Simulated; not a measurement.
BF

```xyz
2

B     0.0000    0.0000   -0.0094
F     0.0000    0.0000    1.2538
```

Geometry: PBE0-D4/def2-TZVP.

The calculation used an electronic-structure code, RKS PBE0-D4/def2-TZVPP.

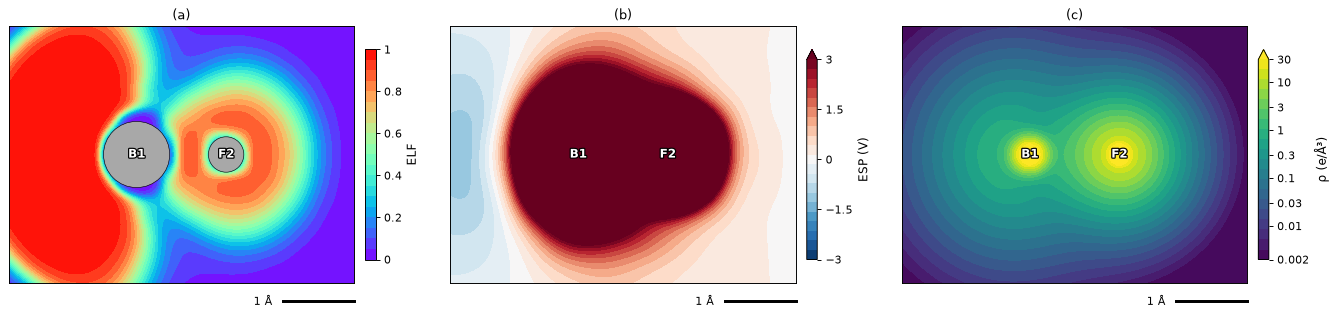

Figure 1. (a) ELF; (b) electrostatic potential; (c) total electron density on a plane that holds the molecular axis. Grey discs cover the atomic cores in the ELF map.

> Describe what can be read from this map.

The plane passes through B and F nuclei. B–F (1.26 Å): ρ is about 2.6 e/Å³ halfway; the ELF peaks at about 0.85 between the atoms (a polar covalent bond). The ELF also peaks beside B1 and F2, away from the bonds: lone-pair regions. In this plane, outside the dense part of the molecule, the potential is most negative (−1.2 V) near F2.

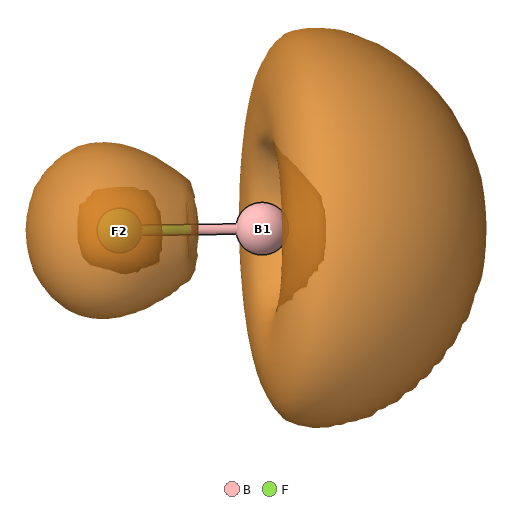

Figure 2. Isosurface of the ELF at 0.75 (orange), seen from one side. Only the valence region is drawn (cores and ρ < 0.01 e/Å³ removed).

> What do the ELF domains correspond to?

At this value the surface marks out one region on F in which the atom's valence shell and bonds are merged and one lobe on B, pointing away from the bonds (lone pairs).

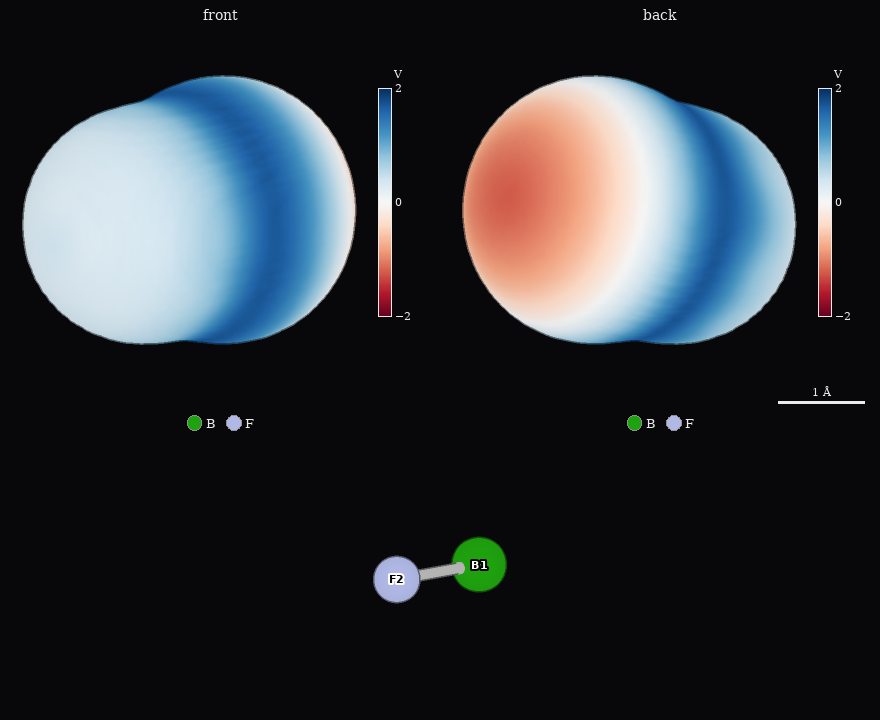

Figure 3. The electrostatic potential painted on the density surface at 0.004 e/bohr³, seen from the front and from behind; the colour scale runs from red (negative) to blue (positive). The bare structure is drawn below in the same view.

> Where is the surface potential most negative and most positive?

The most negative region (about −1.2 V) lies over F2, the most positive (about +1.7 V) over B1.

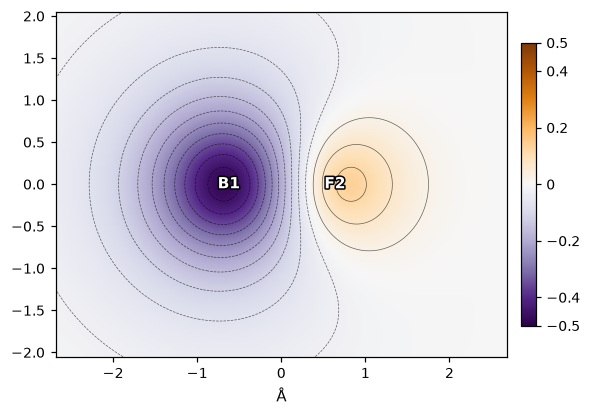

Figure 4. The LUMO on a plane 0.8 Å above a plane that holds the molecular axis (values in Å⁻³ᐟ²; the overall sign is arbitrary).

> Describe this orbital and give its energy.

By Hirshfeld shares it lies mainly on B1 (about 85 %) and F2 (about 15 %). It is one of a degenerate set, so its orientation is arbitrary. Its energy is −1.03 eV.

The PBE0-D4/def2-TZVPP single point behind this (2 atoms in its input) needed 0.36 s of wall time on 2 threads of AMD EPYC 7R13. The command was `dft run in.yaml --threads 2 --pin off --events-out ev --progress --plain --max-ram 32768MiB --backend cpu`. The host was shared, so the time is rough. The program was a development build.
